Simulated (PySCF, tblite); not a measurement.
# C₈H₁₃P: infrared bands, NMR shifts and electronic excitations at several levels of theory

How much do the infrared bands, NMR shifts and electronic excitations of C₈H₁₃P (`C#CPC1CCCCC1`) depend on the level of theory, and what does each level cost?

Computed with tblite 0.8.0 and PySCF 2.14.0, with density-fitted response routines of our own, on a single molecule, in the gas phase or a continuum. Atoms are numbered from 0 throughout.

### Step 1. Starting geometry

22 atoms, charge 0, multiplicity 1; geometry from: force field or distance geometry start.

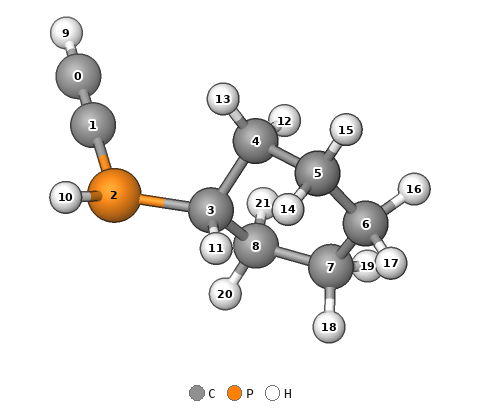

As it starts; carbon grey, phosphorus orange, hydrogen white, atoms numbered; sticks join atoms by distance.

### Step 2. Geometry optimisation with GFN2-xTB

Job settings and geometry (Å):

```
{"job": {"kind": "relax", "xc": "GFN2-xTB", "basis": "xTB"}, "charge": 0, "multiplicity": 1}
C      4.250600    -0.598700     0.144100
C      3.341900     0.068100    -0.299000
P      2.020300     1.056200    -0.921900
C      0.346200     0.560400    -0.451000
C      0.112800     0.327600     1.050800
C     -1.388400     0.622300     1.192500
C     -2.198000    -0.372200     0.428300
C     -1.635100    -0.896700    -0.821700
C     -0.188100    -0.697900    -1.093700
H      5.031900    -1.178700     0.550000
H      2.278400     2.486100    -0.883100
H     -0.373800     1.365100    -0.751600
H      0.204700    -0.770500     1.261800
H      0.736300     0.959200     1.692200
H     -1.527100     1.605200     0.668900
H     -1.671200     0.768700     2.256600
H     -2.503700    -1.168700     1.171300
H     -3.167600     0.133400     0.179900
H     -2.206700    -0.486300    -1.706900
H     -1.826200    -1.997100    -0.873500
H      0.003000    -0.618700    -2.168200
H      0.349500    -1.548300    -0.626800
```

Launch:

```
$ OMP_NUM_THREADS=1 python probes_run.py task.json out
```

One launch serves the whole session: the jobs run in the order shown.

Log:

```text
step      E/eV     max force
  0    -711.06462    3.768
  1    -711.66438    2.995
  2    -712.00499    2.131
  3    -712.31450    2.385
  4    -712.38469    3.931
  5    -712.54030    0.787
  6    -712.60376    0.620
  7    -712.65635    0.868
  8    -712.69085    0.535
  9    -712.71574    0.350
 10    -712.73339    0.426
 11    -712.75381    0.525
 12    -712.77876    0.514
 13    -712.80809    0.515
 14    -712.83972    0.590
 15    -712.87401    0.574
 16    -712.90632    0.394
 17    -712.93183    0.382
 18    -712.95293    0.269
 19    -712.97178    0.307
 20    -712.98969    0.304
 21    -713.00798    0.312
 22    -713.02529    0.280
 23    -713.03996    0.233
 24    -713.05213    0.238
 25    -713.06364    0.252
 26    -713.07561    0.276
 27    -713.08928    0.324
 28    -713.10589    0.354
 29    -713.12494    0.326
 30    -713.14355    0.292
 31    -713.16054    0.298
 32    -713.17431    0.310
 33    -713.18757    0.330
 34    -713.19860    0.289
 35    -713.20967    0.238
 36    -713.21810    0.193
 37    -713.22501    0.179
 38    -713.23295    0.201
 39    -713.24080    0.176
 40    -713.24581    0.148
 41    -713.24912    0.124
 42    -713.25233    0.130
 43    -713.25643    0.134
 44    -713.26081    0.169
 45    -713.26458    0.144
 46    -713.26747    0.119
 47    -713.26989    0.115
 48    -713.27225    0.107
 49    -713.27467    0.112
 50    -713.27703    0.109
 51    -713.27928    0.131
 52    -713.28156    0.124
 53    -713.28420    0.135
 54    -713.28777    0.153
 55    -713.29125    0.154
 56    -713.29592    0.186
 57    -713.30127    0.171
 58    -713.30762    0.169
 59    -713.31369    0.148
 60    -713.31805    0.112
 61    -713.32075    0.097
 62    -713.32274    0.102
 63    -713.32438    0.082
 64    -713.32579    0.081
 65    -713.32708    0.101
 66    -713.32846    0.079
 67    -713.32999    0.070
 68    -713.33096    0.079
 69    -713.33188    0.079
 70    -713.33315    0.076
 71    -713.33471    0.076
 72    -713.33606    0.060
 73    -713.33679    0.047
 74    -713.33715    0.045
 75    -713.33749    0.050
 76    -713.33791    0.047
 77    -713.33836    0.040
 78    -713.33870    0.033
 79    -713.33895    0.034
 80    -713.33918    0.039
 81    -713.33946    0.045
 82    -713.33978    0.040
 83    -713.34009    0.035
 84    -713.34038    0.043
 85    -713.34069    0.048
 86    -713.34098    0.043
 87    -713.34121    0.028
 88    -713.34137    0.025
 89    -713.34148    0.027
 90    -713.34162    0.029
 91    -713.34176    0.022
 92    -713.34188    0.020
 93    -713.34196    0.016
 94    -713.34203    0.021
 95    -713.34213    0.026
 96    -713.34224    0.022
 97    -713.34233    0.019
 98    -713.34239    0.016
 99    -713.34245    0.017
100    -713.34252    0.023
101    -713.34264    0.024
102    -713.34275    0.023
103    -713.34284    0.023
104    -713.34292    0.020
105    -713.34302    0.024
106    -713.34315    0.025
107    -713.34328    0.026
108    -713.34336    0.020
109    -713.34341    0.029
110    -713.34347    0.028
111    -713.34355    0.030
112    -713.34371    0.030
113    -713.34379    0.024
114    -713.34394    0.024
115    -713.34412    0.031
116    -713.34434    0.029
117    -713.34450    0.031
118    -713.34461    0.028
119    -713.34472    0.025
120    -713.34486    0.024
121    -713.34498    0.022
122    -713.34506    0.019
123    -713.34510    0.024
124    -713.34515    0.016
125    -713.34523    0.018
126    -713.34533    0.023
127    -713.34542    0.022
128    -713.34550    0.023
129    -713.34559    0.027
130    -713.34569    0.022
131    -713.34579    0.024
132    -713.34587    0.016
133    -713.34593    0.022
134    -713.34597    0.022
135    -713.34601    0.015
136    -713.34604    0.013
137    -713.34606    0.013
138    -713.34608    0.017
139    -713.34610    0.013
140    -713.34612    0.009
```

The steps of the relaxation: (not every step is listed)

| step | energy from step 0 (eV) | largest force (eV/Å) |
| --- | --- | --- |
| 0 | 0.0000 | 3.7678 |
| 1 | -0.5998 | 2.9953 |
| 2 | -0.9404 | 2.1308 |
| 3 | -1.2499 | 2.3853 |
| 4 | -1.3201 | 3.9312 |
| 5 | -1.4757 | 0.7866 |
| 6 | -1.5391 | 0.6202 |
| 7 | -1.5917 | 0.8681 |
| 8 | -1.6262 | 0.5347 |
| 20 | -1.9251 | 0.3044 |
| 32 | -2.1097 | 0.3103 |
| 44 | -2.1962 | 0.1690 |
| 56 | -2.2313 | 0.1857 |
| 68 | -2.2663 | 0.0791 |
| 80 | -2.2746 | 0.0387 |
| 92 | -2.2773 | 0.0199 |
| 104 | -2.2783 | 0.0201 |
| 116 | -2.2797 | 0.0289 |
| 128 | -2.2809 | 0.0228 |
| 135 | -2.2814 | 0.0146 |
| 136 | -2.2814 | 0.0127 |
| 137 | -2.2814 | 0.0126 |
| 138 | -2.2815 | 0.0171 |
| 139 | -2.2815 | 0.0134 |
| 140 | -2.2815 | 0.0085 |

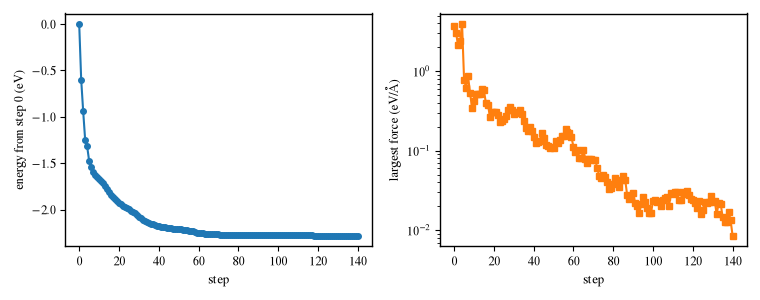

Energy and force, step by step.

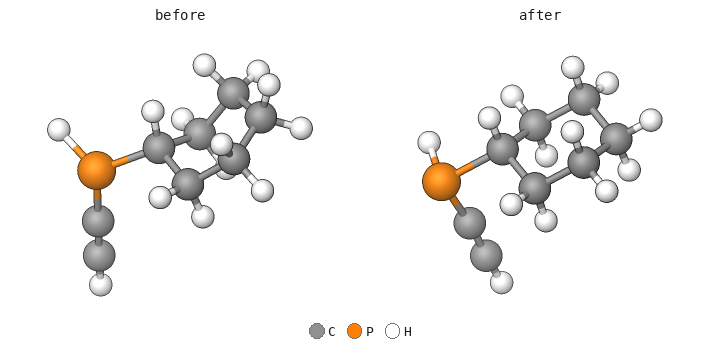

Before and after, at one scale.

Close pairs (by a distance rule), those that changed most:

| bond | before (Å) | after (Å) | change (Å) |
| --- | --- | --- | --- |
| P2–C3 | 1.808 | 1.877 | +0.068 |
| C6–C7 | 1.468 | 1.526 | +0.058 |
| P2–H10 | 1.454 | 1.407 | -0.047 |
| C7–C8 | 1.486 | 1.526 | +0.040 |
| C6–H16 | 1.131 | 1.092 | -0.039 |
| C7–H18 | 1.131 | 1.093 | -0.038 |
| C5–C6 | 1.493 | 1.526 | +0.033 |
| C6–H17 | 1.121 | 1.092 | -0.029 |

The end geometry stands in the next job.

### Step 3. Infrared spectrum with GFN2-xTB

Job settings and geometry (Å):

```
{"job": {"kind": "ir", "xc": "GFN2-xTB", "basis": "xTB"}, "charge": 0, "multiplicity": 1}
C      3.469587    -1.026832     0.407053
C      2.880668    -0.162091    -0.186729
P      2.109685     1.030906    -1.235026
C      0.329522     0.759307    -0.707223
C      0.125802     0.861400     0.802252
C     -1.340740     0.632152     1.159030
C     -1.809142    -0.727096     0.648850
C     -1.616357    -0.821382    -0.861638
C     -0.152078    -0.595229    -1.226244
H      3.963806    -1.761598     0.973410
H      2.339919     2.101891    -0.352312
H     -0.250360     1.552160    -1.201355
H      0.743464     0.108906     1.299521
H      0.443465     1.845541     1.159267
H     -1.952376     1.417915     0.708279
H     -1.467257     0.689902     2.242375
H     -1.231422    -1.515151     1.137377
H     -2.861229    -0.876262     0.900182
H     -2.233502    -0.065025    -1.353130
H     -1.938662    -1.801201    -1.220028
H     -0.024430    -0.644128    -2.311476
H      0.461225    -1.385481    -0.783285
```

Log:

```text
mode    cm-1     km/mol
  1      53.7      0.15
  2      78.6      0.04
  3     143.6      0.08
  4     211.5      0.59
  5     230.2      0.10
  6     243.3      0.41
  7     269.2      0.05
  8     323.9      0.51
  9     366.8      3.57
 10     428.8      0.13
 11     450.8      1.81
 12     516.6      3.29
 13     631.1     18.93
 14     658.9     16.59
 15     675.5     11.24
 16     744.0      0.11
 17     811.2      4.37
 18     828.9      3.19
 19     855.1     10.81
 20     870.0     11.48
 21     895.4      2.31
 22     929.8      5.93
 23     937.4      1.62
 24     971.0      1.08
 25     994.0      6.92
 26    1067.3      0.09
 27    1089.3      0.13
 28    1107.1      0.90
 29    1126.1      0.34
 30    1139.9      0.02
 31    1193.1      2.06
 32    1204.7      4.90
 33    1247.1      0.83
 34    1247.9      1.33
 35    1257.0      1.44
 36    1289.5      0.29
 37    1337.2      1.28
 38    1343.4      0.17
 39    1347.1      0.99
 40    1354.3      4.06
 41    1356.9      0.21
 42    1479.8      0.07
 43    1484.9      0.26
 44    1489.4      0.23
 45    1491.4      1.54
 46    1503.5      0.20
 47    2188.4     55.92
 48    2201.0    135.26
 49    2881.1     26.70
 50    2946.5     33.85
 51    2949.3     28.98
 52    2959.1      9.87
 53    2960.3     21.31
 54    2964.6     12.26
 55    2969.5      6.90
 56    2974.0     29.38
 57    2979.9    112.78
 58    2981.6    146.82
 59    2986.3     83.15
 60    3366.6      0.25
```

Which atoms move in the most intense modes:

| cm⁻¹ | km/mol | atoms |
| --- | --- | --- |
| 2188 | 55.9 | C1 43 %, C0 27 %, H10 23 % |
| 2201 | 135.3 | H10 74 %, C1 13 % |
| 2946 | 33.9 | H13 51 %, H21 15 %, H20 13 % |
| 2949 | 29.0 | H20 31 %, H13 29 %, H21 24 % |
| 2974 | 29.4 | H15 26 %, H12 24 %, H17 24 %, H19 14 % |
| 2980 | 112.8 | H15 33 %, H14 26 %, H19 24 % |
| 2982 | 146.8 | H16 30 %, H18 29 %, H19 16 % |
| 2986 | 83.2 | H17 44 %, H16 20 %, H19 19 % |

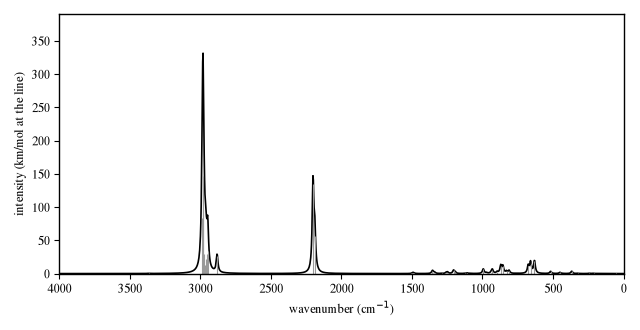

The infrared spectrum from these modes, unscaled. Lines are broadened to a width of 14 cm⁻¹ (Lorentzian).

### Step 4. Relaxing the molecule at PBE0-D3(BJ)/def2-SVP

Job settings and geometry (Å):

```
{"job": {"xc": "PBE0", "basis": "def2-SVP", "d3": "d3bj", "grid": 1, "shake": 0.01, "kind": "geom"}, "charge": 0, "multiplicity": 1}
C      3.490000    -1.052390     0.411230
C      2.874990    -0.166620    -0.188880
P      2.089490     1.028590    -1.243680
C      0.362750     0.761560    -0.710750
C      0.122990     0.854720     0.791700
C     -1.344650     0.636970     1.156640
C     -1.799560    -0.729090     0.649090
C     -1.600900    -0.815930    -0.866690
C     -0.153910    -0.589820    -1.206890
H      3.961110    -1.764030     0.983430
H      2.331050     2.098970    -0.343490
H     -0.244560     1.553080    -1.194650
H      0.715180     0.119120     1.289920
H      0.426780     1.848310     1.166270
H     -1.956820     1.407150     0.708540
H     -1.467780     0.703960     2.249850
H     -1.229480    -1.504030     1.135320
H     -2.870490    -0.870420     0.906010
H     -2.235650    -0.072850    -1.350840
H     -1.963600    -1.794300    -1.215110
H     -0.040820    -0.643510    -2.321120
H      0.468800    -1.405820    -0.792430
```

Log:

```text
step   0  E = -653.14235376  max force = 0.054912
step   1  E = -653.14797861  max force = 0.013204
step   2  E = -653.14938940  max force = 0.007011
step   3  E = -653.15013796  max force = 0.006036
step   4  E = -653.15044937  max force = 0.001685
step   5  E = -653.15051882  max force = 0.000740
step   6  E = -653.15053621  max force = 0.000164
step   7  E = -653.15053652  max force = 0.000090
optimisation converged
```

Wall time 2.5 min (1 thread of Intel Xeon Platinum 8488C, shared host); peak memory 0.87 GiB.

Relaxation path:

| step | energy from step 0 (eV) | largest force component (eV/Å) |
| --- | --- | --- |
| 0 | 0.0000 | 2.8237 |
| 1 | -0.1531 | 0.6790 |
| 2 | -0.1914 | 0.3605 |
| 3 | -0.2118 | 0.3104 |
| 4 | -0.2203 | 0.0866 |
| 5 | -0.2222 | 0.0381 |
| 6 | -0.2227 | 0.0084 |
| 7 | -0.2227 | 0.0046 |

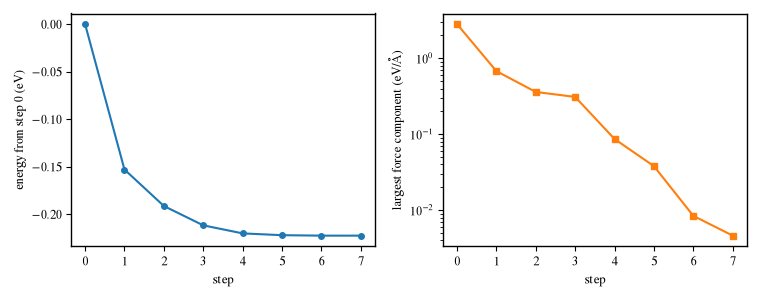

Energy and force, step by step.

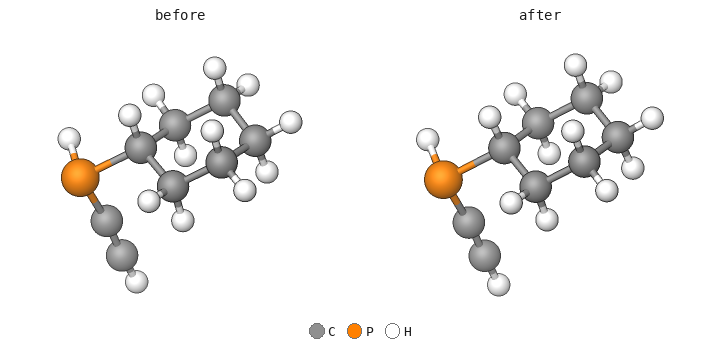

The geometry before (left) and after (right).

Distances of close pairs at the start and the end, largest changes first:

| bond | before (Å) | after (Å) | change (Å) |
| --- | --- | --- | --- |
| C0–H9 | 1.028 | 1.075 | +0.047 |
| P2–C3 | 1.827 | 1.870 | +0.043 |
| C4–H12 | 1.068 | 1.104 | +0.037 |
| C6–H16 | 1.078 | 1.105 | +0.027 |
| C5–H14 | 1.081 | 1.105 | +0.024 |
| C7–C8 | 1.504 | 1.526 | +0.022 |
| C8–H20 | 1.121 | 1.102 | -0.019 |
| C0–C1 | 1.234 | 1.217 | -0.017 |

The next job starts from the end point, and lists it.

| at the end point | value |
| --- | --- |
| point group (found at 0.08 Å tolerance) | C1 |
| rotational constants (GHz, main isotopes) | 2.329, 0.833, 0.811 |
| dipole moment (D) | 1.48 |

### Step 5. Nuclear shieldings: PBE0/pcSseg-1

Job settings and geometry (Å):

```
{"job": {"kind": "nmr", "xc": "PBE0", "basis": "pcSseg-1"}, "charge": 0, "multiplicity": 1}
C      3.545993    -1.070921     0.483213
C      2.958814    -0.203327    -0.135614
P      2.147561     0.966696    -1.195377
C      0.365028     0.724404    -0.684202
C      0.091598     0.874766     0.810202
C     -1.385030     0.664540     1.135481
C     -1.886425    -0.677351     0.614119
C     -1.624986    -0.819892    -0.881046
C     -0.149847    -0.616085    -1.213552
H      4.068206    -1.829834     1.037198
H      2.416801     2.123262    -0.399546
H     -0.160538     1.534033    -1.227231
H      0.700527     0.131782     1.355075
H      0.424845     1.866217     1.157997
H     -1.978519     1.476645     0.677163
H     -1.544589     0.740955     2.223333
H     -1.367429    -1.491704     1.151527
H     -2.960424    -0.797358     0.829916
H     -2.227330    -0.072463    -1.428812
H     -1.956792    -1.807956    -1.239136
H      0.014819    -0.684491    -2.301379
H      0.443533    -1.427919    -0.755285
```

Level: GIAO PBE0/pcSseg-1 NMR shielding, non-relativistic, gas phase.

Log:

```text
coarse grid: 18376 points
cycle   1  E = -653.2813317684  dE =  9.723e-01  |g| = 4.765e-01  |ddm| = 4.257e+00
cycle   2  E = -653.2595587407  dE =  2.177e-02  |g| = 5.638e-01  |ddm| = 1.078e+00
cycle   3  E = -653.3421283458  dE = -8.257e-02  |g| = 7.956e-02  |ddm| = 6.183e-01
cycle   4  E = -653.3431201797  dE = -9.918e-04  |g| = 4.502e-02  |ddm| = 1.052e-01
cycle   5  E = -653.3435462882  dE = -4.261e-04  |g| = 1.962e-02  |ddm| = 4.825e-02
cycle   6  E = -653.3436411676  dE = -9.488e-05  |g| = 4.732e-03  |ddm| = 1.791e-02
cycle   7  E = -653.3436470476  dE = -5.880e-06  |g| = 8.744e-04  |ddm| = 5.875e-03
final grid: 171432 points
cycle   8  E = -653.4019431258  dE = -5.204e-05  |g| = 8.579e-03  |ddm| = 4.461e-02
cycle   9  E = -653.4019292718  dE =  1.385e-05  |g| = 1.139e-02  |ddm| = 1.927e-02
cycle  10  E = -653.4019625854  dE = -3.331e-05  |g| = 8.326e-04  |ddm| = 1.149e-02
cycle  11  E = -653.4019627114  dE = -1.260e-07  |g| = 4.260e-04  |ddm| = 1.270e-03
cycle  12  E = -653.4019627529  dE = -4.151e-08  |g| = 1.680e-04  |ddm| = 4.710e-04
cycle  13  E = -653.4019627591  dE = -6.263e-09  |g| = 6.052e-05  |ddm| = 1.578e-04
cycle  14  E = -653.4019627601  dE = -9.388e-10  |g| = 6.841e-06  |ddm| = 6.264e-05
converged SCF energy = -653.4019627601

GIAO shielding tensors (ppm)
atom      isotropic    diamagn.    paramagn.     s11        s22        s33       span
  0 C       81.267     258.876    -177.609     -0.876     13.389    231.289    232.165
  1 C      102.602     269.824    -167.223      0.487     13.160    294.157    293.670
  2 P      402.588     963.669    -561.080    358.370    363.756    485.639    127.269
  3 C      148.765     251.581    -102.817    141.379    144.277    160.639     19.261
  4 C      147.901     247.892     -99.991    135.504    148.533    159.668     24.164
  5 C      154.723     246.562     -91.839    151.387    154.872    157.911      6.525
  6 C      156.951     246.836     -89.885    152.360    156.773    161.721      9.361
  7 C      154.740     246.052     -91.311    151.116    156.078    157.028      5.913
  8 C      154.175     247.554     -93.379    147.972    154.173    160.379     12.407
  9 H       28.537      32.264      -3.726     23.498     24.166     37.948     14.450
 10 H       27.044      27.599      -0.555     22.913     25.872     32.347      9.434
 11 H       30.220      32.464      -2.244     26.489     29.249     34.922      8.432
 12 H       29.331      33.121      -3.790     24.538     29.987     33.468      8.930
 13 H       29.708      31.887      -2.178     24.091     29.491     35.543     11.452
 14 H       30.033      30.541      -0.508     26.127     28.104     35.868      9.741
 15 H       29.586      29.710      -0.124     24.575     27.403     36.780     12.204
 16 H       30.147      30.807      -0.660     27.106     27.594     35.742      8.636
 17 H       29.743      28.745       0.998     24.873     27.261     37.094     12.221
 18 H       30.058      30.158      -0.101     26.071     28.109     35.993      9.922
 19 H       29.549      29.196       0.353     24.533     27.371     36.744     12.211
 20 H       29.629      30.380      -0.751     23.937     29.067     35.883     11.946
 21 H       29.917      32.489      -2.572     25.201     30.529     34.021      8.821
```

Wall time 46 s (1 thread of Intel Xeon Platinum 8488C, shared host); peak memory 1.1 GiB.

Shifts follow as δ = σ(reference) − σ, with reference shieldings (ppm) from runs at the same level and on the same kind of geometry: ¹H TMS 31.27, ¹³C TMS 184.4, ³¹P H3PO4 310.1. The references are single molecules in the gas phase, so shifts against H2O, NH3, PH3, H3PO4 or CFCl3 are not on the usual liquid scales and can be off by tens of ppm. Atoms listed in one row are averaged.

| atoms | environment | σ (ppm) | δ (ppm) | δ scaled to CDCl3 |
| --- | --- | --- | --- | --- |
| C0 | terminal alkyne carbon | 81.3 | 103.1 | 99.6 |
| C1 | alkyne carbon | 102.6 | 81.8 | 78.9 |
| C3 | sp3 CH bonded to P | 148.8 | 35.6 | 34.1 |
| C4, C8 | sp3 CH2 in a ring | 151.0 | 33.4 | 31.9 |
| C5, C7 | sp3 CH2 in a ring | 154.7 | 29.7 | 28.3 |
| C6 | sp3 CH2 in a ring | 157.0 | 27.5 | 26.2 |
| H10 | hydrogen on a phosphorus bonded to 2 C | 27.04 | 4.22 | – |
| H9 | hydrogen on a terminal alkyne carbon | 28.54 | 2.73 | 2.80 |
| H15, H19 | hydrogen on an sp3 CH2 in a ring | 29.57 | 1.70 | 1.83 |
| H12, H21 | hydrogen on an sp3 CH2 in a ring | 29.62 | 1.64 | 1.77 |
| H13, H20 | hydrogen on an sp3 CH2 in a ring | 29.67 | 1.60 | 1.73 |
| H17 | hydrogen on an sp3 CH2 in a ring | 29.74 | 1.52 | 1.66 |
| H14, H18 | hydrogen on an sp3 CH2 in a ring | 30.05 | 1.22 | 1.37 |
| H16 | hydrogen on an sp3 CH2 in a ring | 30.15 | 1.12 | 1.28 |
| H11 | hydrogen on an sp3 CH bonded to P | 30.22 | 1.05 | 1.21 |
| P2 | phosphorus bonded to 2 C, H | 402.6 | -92.5 | – |

The scaled column applies a straight-line fit of computed shieldings to shifts measured in CDCl3 (root-mean-square error 0.21 ppm for H, 2.0 ppm for C).

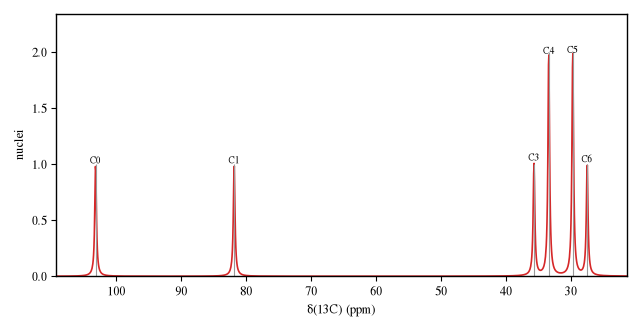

¹³C lines at the computed shifts, without couplings. Lines are broadened to a width of 0.30 ppm (Lorentzian).

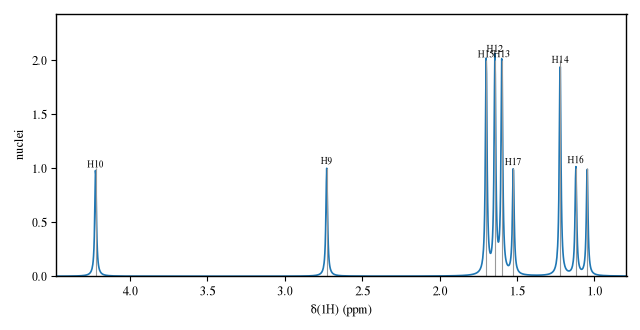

¹H lines at the computed shifts, without couplings. Lines are broadened to a width of 0.01 ppm (Lorentzian).

The run also stored atomic charges by several schemes (e):

| atoms | Mulliken | IAO | Hirshfeld | ESP fit |
| --- | --- | --- | --- | --- |
| C0 | -0.32 | -0.22 | -0.10 | -0.51 |
| C1 | -0.10 | -0.27 | -0.11 | 0.16 |
| P2 | 0.42 | 0.40 | 0.15 | -0.28 |
| C3 | -0.55 | -0.26 | -0.06 | 0.14 |
| C4, C8 | -0.16 | -0.25 | -0.07 | -0.23 |
| C5, C7 | -0.21 | -0.25 | -0.07 | 0.06 |
| C6 | -0.23 | -0.25 | -0.07 | -0.12 |

Hirshfeld charges:

C0 -0.10; C1 -0.11; P2 0.15; C3 -0.06; C4 -0.07; C5 -0.07; C6 -0.07; C7 -0.07; C8 -0.07; H9 0.10; H10 -0.01; H11 0.04; H12 0.03; H13 0.03; H14 0.03; H15 0.04; H16 0.03; H17 0.04; H18 0.03; H19 0.04; H20 0.04; H21 0.03

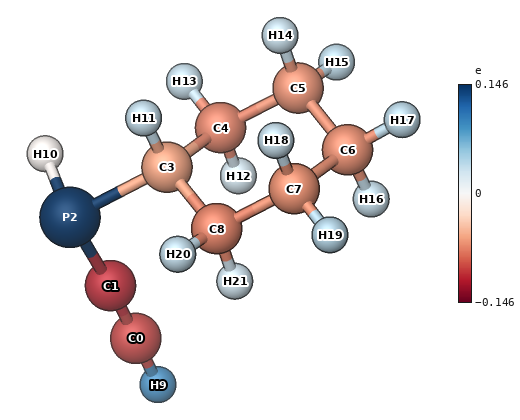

Hirshfeld charges, as colours on the atoms.

Mayer bond orders: C0–C1 2.63, C1–P2 0.92, P2–C3 0.99, C3–C4 0.98, C4–C5 1.04, C5–C6 1.04, C6–C7 1.04, C7–C8 1.04, C8–C3 0.98.

Ring of atoms C3, C4, C5, C6, C7, C8: NICS(0) -2.6, NICS(1) -2.4, NICS(1)zz 2.9 ppm (means of both faces). The ring holds saturated atoms, so no π current runs round it: these values come from its σ bonds, any local π bonds and neighbouring rings, and say nothing of aromaticity.

[end of part 1 of 2]
